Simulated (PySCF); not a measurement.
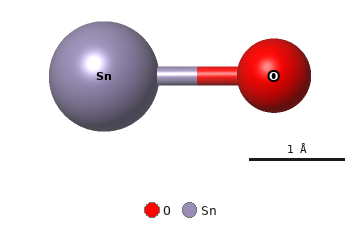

Fig. 1: The structure as given in the input (ball-and-stick view, seen on its broad side). Sticks mark near contacts.

Single-point calculation, with input and output: SnO

- system: SnO (tin(ii) oxide), multiplicity 3
- method: SVWN5/def2-TZVPPD, UKS, core potentials def2-svp (PySCF 2.14.0)

The geometry is that of the parent species in another charge or spin state. The geometry comes from this level: GFN2-xTB.

Input (input.py)
```python
from pyscf import gto, dft

system = gto.Mole()
system.atom = '''
O      0.000000     0.000000     0.000000
Sn     0.000000     0.000000     3.408272
'''
system.basis = 'def2-tzvppd'
system.charge = 0
system.max_memory = 1860
system.unit = 'bohr'
system.verbose = 3
system.ecp = {'Sn': 'def2-svp'}
system.spin = 2
system.build()

calc0 = dft.UKS(system)
calc0.xc = 'svwn'
calc0.conv_tol = 1e-10
calc0.grids.level = 5
calc0.kernel()
if not calc0.converged:
    calc0 = calc0.newton().run(calc0.mo_coeff, calc0.mo_occ)

etot = calc0.e_tot
print('E = %.10f Eh' % etot)
```

Run as:
```bash
OMP_NUM_THREADS=1 python input.py
```

Log
```
WARN: HOMO -0.626622774935502 >= LUMO -0.776730700505284

WARN: HOMO 0.00122792383180272 >= LUMO -0.0729720923968991

WARN: HOMO -0.10348275362283 >= LUMO -0.171246674690757

WARN: HOMO -0.129763218737928 >= LUMO -0.291688831336344

WARN: HOMO -0.13954478552638 >= LUMO -0.265072782513634

WARN: HOMO -0.140735201560184 >= LUMO -0.251598550712995

WARN: HOMO -0.136148638481218 >= LUMO -0.254808130665674

WARN: HOMO -0.137669273566429 >= LUMO -0.262528542413818

WARN: HOMO -0.138096844425682 >= LUMO -0.262230733181168

WARN: HOMO -0.138082962985704 >= LUMO -0.261607190022272

WARN: HOMO -0.138319524831182 >= LUMO -0.260860683280497

WARN: HOMO -0.138406542987438 >= LUMO -0.260534511187475

WARN: HOMO -0.138317627352779 >= LUMO -0.260294973270204

WARN: HOMO -0.138346360112634 >= LUMO -0.260049712237418

WARN: HOMO -0.138169569296751 >= LUMO -0.25984252587501

WARN: HOMO -0.137994607171163 >= LUMO -0.259629186455125

WARN: HOMO -0.138007939964901 >= LUMO -0.259718456675478

WARN: HOMO -0.138053284456202 >= LUMO -0.259854893223426

WARN: HOMO -0.138017339277064 >= LUMO -0.259897750229829

WARN: HOMO -0.138127263968474 >= LUMO -0.259977346298258

WARN: HOMO -0.1381289911232 >= LUMO -0.259970488507766

WARN: HOMO -0.137996506182882 >= LUMO -0.25982389569471

WARN: HOMO -0.138029406738304 >= LUMO -0.259889543249389

WARN: HOMO -0.13803375916404 >= LUMO -0.259868111535907

WARN: HOMO -0.138047976619158 >= LUMO -0.259882665788889

WARN: HOMO -0.138068797776219 >= LUMO -0.259889135933048

WARN: HOMO -0.138082982087927 >= LUMO -0.259930933003864

WARN: HOMO -0.138072851336092 >= LUMO -0.259918340686944

WARN: HOMO -0.138061309511597 >= LUMO -0.259785859359181

WARN: HOMO -0.137940995267186 >= LUMO -0.259650102302707

WARN: HOMO -0.138594928750286 >= LUMO -0.26018500943069

WARN: HOMO -0.137811721983087 >= LUMO -0.25955741322165

WARN: HOMO -0.138034535224723 >= LUMO -0.259766312037858

WARN: HOMO -0.138458099669525 >= LUMO -0.260092421335628

WARN: HOMO -0.138490293502544 >= LUMO -0.260077211047006

WARN: HOMO -0.138135436549302 >= LUMO -0.259853193469558

WARN: HOMO -0.138617751248821 >= LUMO -0.260364076902572

WARN: HOMO -0.138691982144477 >= LUMO -0.260378271568279

WARN: HOMO -0.138682992702414 >= LUMO -0.260593131157707

WARN: HOMO -0.139581544070802 >= LUMO -0.260938045536471

WARN: HOMO -0.139622670019118 >= LUMO -0.260919541896446

WARN: HOMO -0.139089023781211 >= LUMO -0.260810780247557

WARN: HOMO -0.139056468618488 >= LUMO -0.260419301142007

WARN: HOMO -0.139299906925064 >= LUMO -0.260617335597528

WARN: HOMO -0.138744371159932 >= LUMO -0.260270675043246

WARN: HOMO -0.138537949491319 >= LUMO -0.260318602939211

WARN: HOMO -0.138749909805201 >= LUMO -0.260141166865063

WARN: HOMO -0.139016955434407 >= LUMO -0.260172213293293

WARN: HOMO -0.138870901970308 >= LUMO -0.260506200686704

WARN: HOMO -0.138741067308088 >= LUMO -0.260437138768924

SCF not converged.
SCF energy = -288.577272436156 after 50 cycles  <S^2> = 2.0032764  2S+1 = 3.0021835

WARN: HOMO -0.140259679693878 >= LUMO -0.259718701297823

WARN: HOMO -0.13767883950899454 > LUMO -0.26112000934857577 was found in the canonicalized orbitals.

converged SCF energy = -288.578000178645  <S^2> = 2.0039001  2S+1 = 3.002599
E = -288.5780001786 Eh
```

Results in brief

- outcome: converged
- total energy: −288.578000 hartree
- basis functions: 96
- ⟨S²⟩: 2.004
- dipole moment: 2.74 D
- hardware: 1 thread of Arm Neoverse V2, 24 GiB of memory available, shared host
- wall time: 35 s
- peak memory: 0.33 GiB

Remarks

Further notes kept with the run: occupied level above an empty one.
